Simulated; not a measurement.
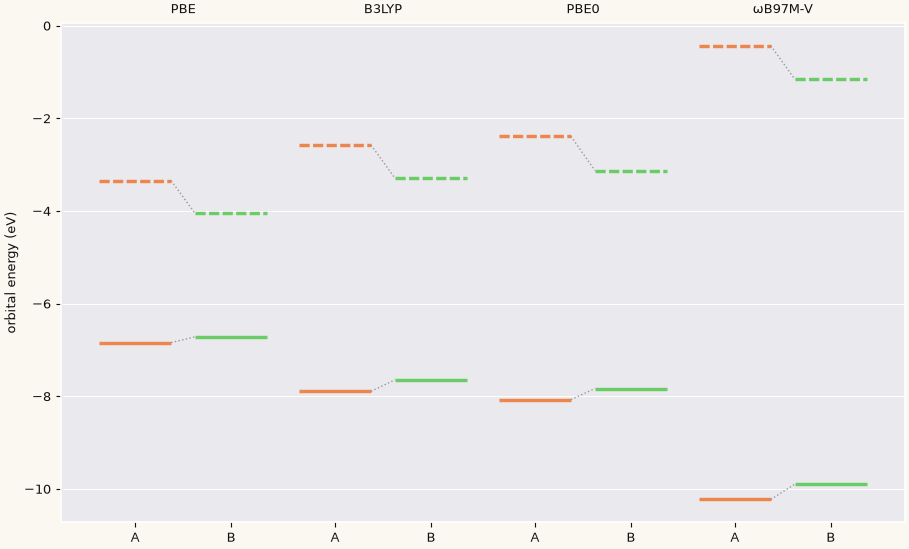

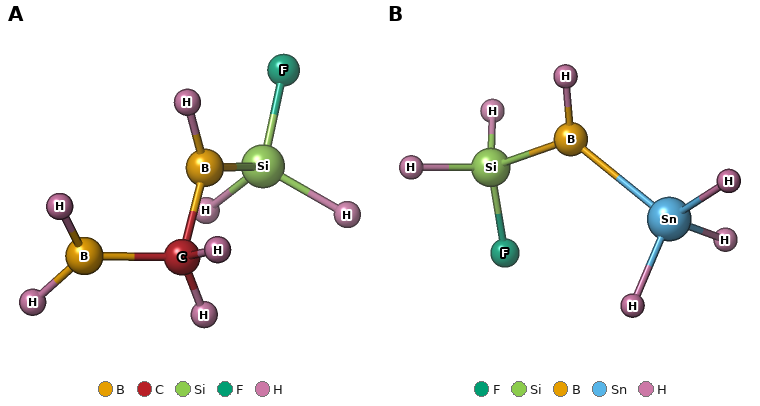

One change: A, CH₇B₂FSi (SMILES BCB[SiH2]F), becomes B, BSnSiH₆F (SMILES F[SiH2][BH][SnH3]). CH₄B (bound through C) on B is replaced by SnH₃. HOMO (solid) and LUMO (dashed) computed in def2-TZVPP at PBE0-D4/def2-TZVP geometries, both minima by their frequencies, gas phase.

### What does the change do to HOMO and LUMO?

PBE: the HOMO rises by 0.13 eV, the LUMO falls by 0.70 eV, and the separation goes from 3.49 to 2.66 eV. B3LYP: the HOMO rises by 0.25 eV, the LUMO falls by 0.72 eV, and the separation goes from 5.31 to 4.35 eV. PBE0: the HOMO rises by 0.24 eV, the LUMO falls by 0.74 eV, and the separation goes from 5.68 to 4.71 eV. ωB97M-V: the HOMO rises by 0.33 eV, the LUMO falls by 0.72 eV, and the separation goes from 9.79 to 8.74 eV.

### Do the functionals agree on the effect?

They agree on the direction for both levels; the HOMO shift lies between 0.13 and 0.33 eV and the LUMO shift between −0.74 and −0.70 eV, while the separations themselves differ by up to 6.3 eV between functionals.

Known limits of this run: core potentials past krypton; spin-orbit coupling is left out, and with Sn it can shift these values; one conformer of each flexible molecule.
